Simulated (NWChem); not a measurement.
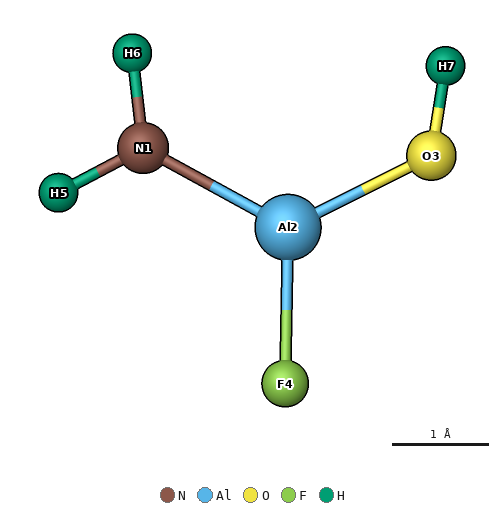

*The structure as given in the input (ball-and-stick view, seen on its broad side; atoms are numbered from 1 in the order of the input). Sticks mark near contacts.*

Bond lengths as drawn: Al–F 1.64 Å, Al–N 1.76 Å, Al–O 1.69 Å, H–N 1.01 Å and H–O 0.95 Å.

# Single-point calculation, with input and output: AlNH₃OF (charge +1)

AlNH₃OF, charge +1, multiplicity 2, computed with B3LYP/cc-pVDZ, UKS (NWChem 7.3.0).

The geometry is that of the parent species in another charge or spin state. The geometry comes from this level: PBE0-D4/def2-TZVP.

## The input
```python
from ase import Atoms
from ase.calculators.nwchem import NWChem

system = Atoms('NAlOFHHH', positions=[
    [-0.569800, 0.926800, -0.530800],
    [-0.133300, -0.630000, 0.151800],
    [1.368400, -1.004200, 0.819000],
    [-1.265600, -1.822100, 0.146500],
    [-1.473200, 1.130200, -0.925100],
    [0.029600, 1.732300, -0.586700],
    [2.105200, -0.401000, 0.879500],
])

calc = NWChem(
    label='alfh3no',
    theory='dft',
    memory='2200 mb',
    basis='cc-pVDZ',
    basispar='spherical bse',
    charge=1,
    dft={'xc': 'b3lyp', 'mult': '2', 'grid': 'xfine', 'convergence': 'energy 1e-08', 'iterations': '100', 'mulliken': None},
    task='energy',
)
system.calc = calc

e = system.get_potential_energy()
print(f"E = {e:.6f} eV")
```

## File alfh3no.nwi
```
title "alfh3no"

permanent_dir alfh3no

scratch_dir alfh3no

start alfh3no

geometry units angstrom nocenter noautosym noautoz
  N  -5.6979999999999997e-01 9.2679999999999996e-01 -5.3080000000000005e-01
  Al -1.3330000000000000e-01 -6.3000000000000000e-01 1.5179999999999999e-01
  O  1.3684000000000001e+00 -1.0042000000000000e+00 8.1899999999999995e-01
  F  -1.2656000000000001e+00 -1.8221000000000001e+00 1.4649999999999999e-01
  H  -1.4732000000000001e+00 1.1302000000000001e+00 -9.2510000000000003e-01
  H  2.9600000000000001e-02 1.7323000000000000e+00 -5.8670000000000000e-01
  H  2.1052000000000000e+00 -4.0100000000000002e-01 8.7949999999999995e-01
end

charge 1

memory 2200 mb

basis spherical bse noprint
   * library cc-pVDZ
end

dft
  xc b3lyp
  mult 2
  grid xfine
  convergence energy 1e-08
  iterations 100
  mulliken
end

task dft energy
```

Command:
```bash
export ASE_NWCHEM_COMMAND="nwchem PREFIX.nwi > PREFIX.nwo"
python run.py
```

## Output
```
E = -12894.498014 eV
```

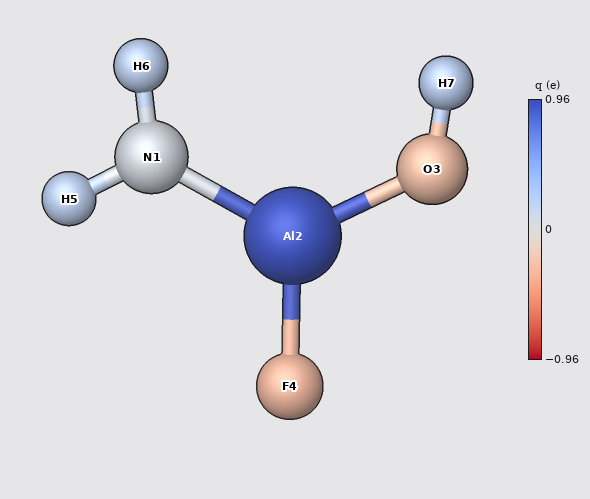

*Mulliken charges, as the colour of each atom (ball-and-stick view, seen on its broad side; atoms are numbered from 1 in the order of the input; Mulliken charges depend strongly on the basis).*

By element: N +0.05, Al +0.91, O −0.25, F −0.31 and H +0.19 to +0.20 e.

## Results in brief

```csv
quantity,value
outcome,converged
total energy,−473.864066 hartree
basis functions,75
⟨S²⟩,0.758
hardware,"1 thread of Intel Xeon (Granite Rapids), 32 GiB of memory available, shared host"
wall time,47 s
peak memory,0.12 GiB
```
